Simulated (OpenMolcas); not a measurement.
Run report: BH2Cl, single-point calculation

- system: BH2Cl, multiplicity 3
- method: FCI/STO-3G, ROHF (OpenMolcas 26.06)

The geometry is that of the parent species in another charge or spin state. The geometry comes from this level: PBE0-D4/def2-TZVP.

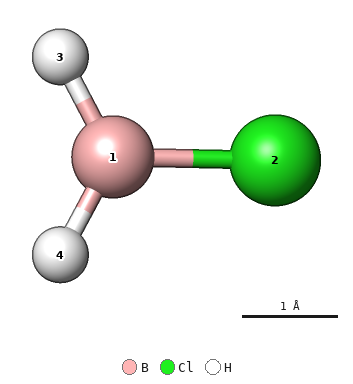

Figure 1. The input geometry (ball-and-stick view, seen at a tilt; atoms are numbered from 1 in the order of the input). Bond lengths as drawn: B–Cl 1.73 Å and B–H 1.19 Å.

The input
```
&GATEWAY
BASLIB
$CurrDir
COORD
4
angstrom
B       -0.116700       0.021700      -0.075300
Cl       1.365000      -0.395300       0.721200
H       -1.106200      -0.559500       0.240400
H       -0.086600       0.872800      -0.906600
BASIS
STO-3G
GROUP
NoSym
&SEWARD
&RASSCF
FILEORB
$CurrDir/step1.RasOrb
SPIN
3
NACTEL
12 0 0
INACTIVE
6
RAS2
10
CIROOT
3 3 1
ORBLISTING
Nothing
CIONLY
```

Command:
```bash
export MOLCAS_MEM=1860
pymolcas step2.input > step2.log
```

The program's output
```
--- Start Module: gateway ---

                                              &GATEWAY

                       available to each process: 1.9 GB of memory, 1 thread

 Basis Set     1 Label: B.STO-3G
 Basis set is read from library:.
 basistype.tbl is not found

 Basis Set     2 Label: CL.STO-3G
 Basis set is read from library:.
 basistype.tbl is not found

 Basis Set     3 Label: H.STO-3G
 Basis set is read from library:.
 basistype.tbl is not found

++    Symmetry information:
      ---------------------

                    Character Table for C1

                             E
                    a        1  x, y, xy, Rz, z, xz, Ry, yz, Rx, I
--

++    Basis set information:
      ----------------------

      Basis set label: B.STO-3G.........

      Electronic valence basis set:
      ------------------
      Associated Effective Charge   5.000000 au
      Associated Actual Charge      5.000000 au
      Nuclear Model: Point charge

      Shell  nPrim  nBasis  Cartesian Spherical Contaminant
         s       6       2        X
         p       3       1        X

      Basis set label: CL.STO-3G.........

      Electronic valence basis set:
      ------------------
      Associated Effective Charge  17.000000 au
      Associated Actual Charge     17.000000 au
      Nuclear Model: Point charge

      Shell  nPrim  nBasis  Cartesian Spherical Contaminant
         s       9       3        X
         p       6       2        X

      Basis set label: H.STO-3G.........

      Electronic valence basis set:
      ------------------
      Associated Effective Charge   1.000000 au
      Associated Actual Charge      1.000000 au
      Nuclear Model: Point charge

      Shell  nPrim  nBasis  Cartesian Spherical Contaminant
         s       3       1        X
--

++    Molecular structure info:
      -------------------------

                    ************************************************
                    **** Cartesian Coordinates / bohr, angstrom ****
                    ************************************************

     Center  Label                x              y              z                     x              y              z
        1      B1              -0.220531       0.041007      -0.142296             -0.116700       0.021700      -0.075300
        2      CL2              2.579476      -0.747009       1.362870              1.365000      -0.395300       0.721200
        3      H3              -2.090415      -1.057302       0.454290             -1.106200      -0.559500       0.240400
        4      H4              -0.163650       1.649353      -1.713226             -0.086600       0.872800      -0.906600

                    ***************************************
                    *    InterNuclear Distances / bohr    *
                    ***************************************

               1 B1            2 CL2           3 H3            4 H4
    1 B1       0.000000
    2 CL2      3.275139        0.000000
    3 H3       2.249147        4.767566        0.000000
    4 H4       2.248962        4.767563        3.966929        0.000000

                    *******************************************
                    *    InterNuclear Distances / angstrom    *
                    *******************************************

               1 B1            2 CL2           3 H3            4 H4
    1 B1       0.000000
    2 CL2      1.733129        0.000000
    3 H3       1.190198        2.522887        0.000000
    4 H4       1.190100        2.522886        2.099209        0.000000

                    **************************************
                    *    Valence Bond Angles / degree    *
                    **************************************
                          Atom centers                 Phi
                      3 H3       1 B1       4 H4       123.75
--

            Nuclear Potential Energy             37.78301597 au

--- Stop Module: gateway /rc=_RC_ALL_IS_WELL_ ---

--- Start Module: seward ---

                                              &SEWARD

                       available to each process: 1.9 GB of memory, 1 thread

               SEWARD will generate:
                  Multipole Moment integrals up to order  2
                  Kinetic Energy integrals
                  Nuclear Attraction integrals (point charge)
                  One-Electron Hamiltonian integrals
                  Velocity integrals
                  Orbital angular momentum around (  1.7815  -0.5224   0.9339 )
                  Velocity quadrupole around (  1.7815  -0.5224   0.9339 )
                  Two-Electron Repulsion integrals

                   Integrals are discarded if absolute value <: 1.00E-14
                   Integral cutoff threshold is set to       <: 1.00E-16

            Nuclear Potential Energy             37.78301597 au

      Basis set specifications :
      Symmetry species         a
      Basis functions           16

--- Stop Module: seward /rc=_RC_ALL_IS_WELL_ ---

--- Start Module: rasscf ---

                                              &RASSCF

                       available to each process: 1.9 GB of memory, 1 thread

      Header of the ONEINT file:
      --------------------------

      OrdInt status: non-squared

      Cartesian coordinates in angstrom:
      -----------------------------------------------------
      No.  Label        X            Y            Z
      -----------------------------------------------------
       1   B1        -0.11670000   0.02170000  -0.07530000
       2   CL2        1.36500000  -0.39530000   0.72120000
       3   H3        -1.10620000  -0.55950000   0.24040000
       4   H4        -0.08660000   0.87280000  -0.90660000
      -----------------------------------------------------
      Nuclear repulsion energy =   37.78301597

++    Wave function specifications:
      -----------------------------

      Number of closed shell electrons          12
      Number of electrons in active shells      12
      Max number of holes in RAS1 space          0
      Max nr of electrons in RAS3 space          0
      Number of inactive orbitals                6
      Number of active orbitals                 10
      Number of secondary orbitals               0
      Spin quantum number                      1.0
      State symmetry                             1
--

++    Orbital specifications:
      -----------------------

      Symmetry species                           1
                                                 a
      Frozen orbitals                            0
      Inactive orbitals                          6
      Active orbitals                           10
      RAS1 orbitals                              0
      RAS2 orbitals                             10
      RAS3 orbitals                              0
      Secondary orbitals                         0
      Deleted orbitals                           0
      Number of basis functions                 16
--

++    CI expansion specifications:
      ----------------------------

      Number of CSFs                         20790
      Number of determinants                 30240
      Number of root(s) required                 3
      Root chosen for geometry opt.              3
      CI roots used                              1     2     3
      weights                                0.333 0.333 0.333
      highest root included in the CI            3
      max. size of the explicit Hamiltonian    200
--

++    Optimization specifications:
      ----------------------------

      RASSCF algorithm: Conventional
      Maximum number of macro iterations       200
      Maximum number of SX iterations          100
      Threshold for RASSCF energy            1.000E-08
      Threshold for max MO rotation          1.000E-01
      Threshold for max BLB element          1.000E-04
      Level shift parameter                  5.000E-01
      Make Quasi-Newton update
--

      The MO-coefficients are taken from the file:
      step1.RasOrb
      Title: RASSCF canonical orbitals for CASPT2

      Total molecular charge    0.00

      ************************************************************************************************************************
      *                                            Wave function control section                                             *
      ************************************************************************************************************************

                                         CASCI only, no orbital optimization will be done.
                                         -------------------------------------------------

          iter iter root      energy       change     param      element    value   shift minimum  type update hh:mm:ss
 Nr of preliminary CI iterations:  10
        1   1    0    0  -479.91840530    0.00E+00   0.00E+00    5   9 1  4.74E-03*  0.00   0.00    SX    NO    0:00:01

      ************************************************************************************************************************
                                                      Wave function printout:
                       occupation of active orbitals, and spin coupling of open shells (u,d: Spin up or down)
      ************************************************************************************************************************

      Note: transformation to natural orbitals
      has been made, which may change the order of the CSFs.

      printout of CI-coefficients larger than  0.05 for root  1
      energy=    -479.962180
      conf/sym  1111111111     Coeff  Weight
             1  22222uu000   0.96492 0.93108
            11  2222u2u000   0.10488 0.01100
            72  222u2ud0u0   0.05481 0.00300
           165  2u222udu00   0.06249 0.00390
           306  222ud2uu00   0.07055 0.00498
           939  222uu2ud00   0.07306 0.00534
          1036  22u2u22000  -0.05059 0.00256

      printout of CI-coefficients larger than  0.05 for root  2
      energy=    -479.909770
      conf/sym  1111111111     Coeff  Weight
           111  22u222u000   0.97838 0.95722
           531  22ud22uu00  -0.05607 0.00314
          1637  2uu222du00   0.05028 0.00253

      printout of CI-coefficients larger than  0.05 for root  3
      energy=    -479.883266
      conf/sym  1111111111     Coeff  Weight
            21  2222udu0u0   0.05986 0.00358
            61  222u22u000   0.94349 0.89018
           161  2u2222u000  -0.22796 0.05197
          1437  2u2u22du00   0.09691 0.00939
          1439  2u2u22ud00  -0.06033 0.00364

      Natural orbitals and occupation numbers for root  1
      sym 1:   1.999473   1.979026   1.996261   1.964527   1.967504   1.017887   1.003338   0.034563   0.020550   0.016872

      Natural orbitals and occupation numbers for root  2
      sym 1:   1.999454   1.991082   1.004692   1.972733   1.975749   1.999620   0.995600   0.009373   0.031365   0.020331

      Natural orbitals and occupation numbers for root  3
      sym 1:   1.997325   1.966174   1.996248   1.011300   1.958237   1.998260   1.002305   0.014739   0.034655   0.020756

      ************************************************************************************************************************
      *                                                    Final results                                                     *
      ************************************************************************************************************************

++    Final optimization conditions:
      ------------------------------

      Average CI energy                            -479.91840530
      RASSCF energy for state  3                   -479.88326568
      Super-CI energy                                 0.00000000
      RASSCF energy change                            0.00000000
      Max change in MO coefficients               0.000E+00
      Max non-diagonal density matrix element     0.000E+00
      Maximum BLB matrix element                  4.743E-03
      (orbital pair   5,   9 in symmetry   1)
      Norm of electronic gradient            1.638E-02
--

      Final state energy(ies):
      ------------------------

::    RASSCF root number  1 Total energy:   -479.96218011
::    RASSCF root number  2 Total energy:   -479.90977012
::    RASSCF root number  3 Total energy:   -479.88326568
      Von Neumann Entropy (Root   1) =  1.28908

      Mulliken population analysis for root number:  1
      -----------------------------------------------

++    Molecular charges:
      ------------------

      Mulliken charges per centre
      ---------------------------

                B1      CL2     H3      H4
      Total    5.1135 16.9325  0.9770  0.9770

      N-E     -0.1135  0.0675  0.0230  0.0230

      Total electronic charge=   24.000000

      Total            charge=   -0.000000
--

      Expectation values of various properties for root number:  1
      -----------------------------------------------------------

++    Molecular properties:
      ---------------------

      Charge (e):
                      =   -0.0000
      Dipole Moment (debye):
      Origin of the operator (angstrom)=    0.9427   -0.2765    0.4942
                   X=  6.6757E-01               Y= -1.8810E-01               Z=  3.5910E-01           Total=  7.8102E-01
      Quadrupole Moment (debye*angstrom):
      Origin of the operator (angstrom)=    0.9427   -0.2765    0.4942
                  XX= -1.8777E+01              XY=  7.9782E-01              XZ= -7.8054E-01              YY= -1.7896E+01
                  YZ= -6.8445E-01              ZZ= -1.8329E+01
      In traceless form (debye*angstrom)
                  XX= -6.6483E-01              XY=  1.1967E+00              XZ= -1.1708E+00              YY=  6.5705E-01
                  YZ= -1.0267E+00              ZZ=  7.7794E-03
--

      Mulliken spin population analysis for root number:  1
      ---------------------------------------------------

++    Molecular charges:
      ------------------

      Mulliken spin population per centre
      ---------------------------

                B1      CL2     H3      H4
      Total    1.1225  0.5667  0.1555  0.1553

      Total electronic spin=    2.000000
--

      Von Neumann Entropy (Root   2) =  1.24150

      Mulliken population analysis for root number:  2
      -----------------------------------------------

++    Molecular charges:
      ------------------

      Mulliken charges per centre
      ---------------------------

                B1      CL2     H3      H4
      Total    5.1367 16.6799  1.0917  1.0917

      N-E     -0.1367  0.3201 -0.0917 -0.0917

      Total electronic charge=   24.000000

      Total            charge=   -0.000000
--

      Expectation values of various properties for root number:  2
      -----------------------------------------------------------

++    Molecular properties:
      ---------------------

      Charge (e):
                      =   -0.0000
      Dipole Moment (debye):
      Origin of the operator (angstrom)=    0.9427   -0.2765    0.4942
                   X=  3.2996E+00               Y= -9.2850E-01               Z=  1.7736E+00           Total=  3.8594E+00
      Quadrupole Moment (debye*angstrom):
      Origin of the operator (angstrom)=    0.9427   -0.2765    0.4942
                  XX= -2.2445E+01              XY=  5.8358E-01              XZ= -1.9975E+00              YY= -1.8483E+01
                  YZ=  1.6366E+00              ZZ= -1.9110E+01
      In traceless form (debye*angstrom)
                  XX= -3.6486E+00              XY=  8.7537E-01              XZ= -2.9963E+00              YY=  2.2946E+00
                  YZ=  2.4548E+00              ZZ=  1.3539E+00
--

      Mulliken spin population analysis for root number:  2
      ---------------------------------------------------

++    Molecular charges:
      ------------------

      Mulliken spin population per centre
      ---------------------------

                B1      CL2     H3      H4
      Total    1.1558  0.9970 -0.0764 -0.0764

      Total electronic spin=    2.000000
--

      Von Neumann Entropy (Root   3) =  1.27881

      Mulliken population analysis for root number:  3
      -----------------------------------------------

++    Molecular charges:
      ------------------

      Mulliken charges per centre
      ---------------------------

                B1      CL2     H3      H4
      Total    5.0697 16.9485  0.9909  0.9909

      N-E     -0.0697  0.0515  0.0091  0.0091

      Total electronic charge=   24.000000

      Total            charge=   -0.000000
--

      Expectation values of various properties for root number:  3
      -----------------------------------------------------------

++    Molecular properties:
      ---------------------

      Charge (e):
                      =   -0.0000
      Dipole Moment (debye):
      Origin of the operator (angstrom)=    0.9427   -0.2765    0.4942
                   X=  4.8920E-01               Y= -1.3790E-01               Z=  2.6322E-01           Total=  5.7238E-01
      Quadrupole Moment (debye*angstrom):
      Origin of the operator (angstrom)=    0.9427   -0.2765    0.4942
                  XX= -1.7359E+01              XY= -2.4051E-01              XZ=  6.0573E-01              YY= -1.8486E+01
                  YZ= -3.4850E-01              ZZ= -1.8275E+01
      In traceless form (debye*angstrom)
                  XX=  1.0218E+00              XY= -3.6077E-01              XZ=  9.0860E-01              YY= -6.6921E-01
                  YZ= -5.2275E-01              ZZ= -3.5255E-01
--

      Mulliken spin population analysis for root number:  3
      ---------------------------------------------------

++    Molecular charges:
      ------------------

      Mulliken spin population per centre
      ---------------------------

                B1      CL2     H3      H4
      Total    1.2972  0.5581  0.0724  0.0723

      Total electronic spin=    2.000000
--

      Average orbitals are written to the RASORB file
      Natural orbitals for root   1 are written to the RASORB.1 file
      Natural orbitals for root   2 are written to the RASORB.2 file
      Natural orbitals for root   3 are written to the RASORB.3 file
      Spin density orbitals for root   1 are written to the SPDORB.1 file
      Spin density orbitals for root   2 are written to the SPDORB.2 file
      Spin density orbitals for root   3 are written to the SPDORB.3 file

--- Stop Module: rasscf /rc=_RC_ALL_IS_WELL_ ---
           step2.SpdOrb.1 step2.SpdOrb.2 step2.SpdOrb.3 xmldump
--- Module rasscf spent 3 seconds ---

.##################.
.# Happy landing! #.
.##################.

    Timing: Wall=3.95 User=3.22 System=0.72
```

Summary

| quantity | value |
| --- | --- |
| outcome | converged |
| total energy | −479.962180 hartree |
| basis functions | 16 |
| hardware | 1 thread of Arm Neoverse V1, 24 GiB of memory available, shared host |
| wall time | 4.2 s |
| peak memory | 0.37 GiB |
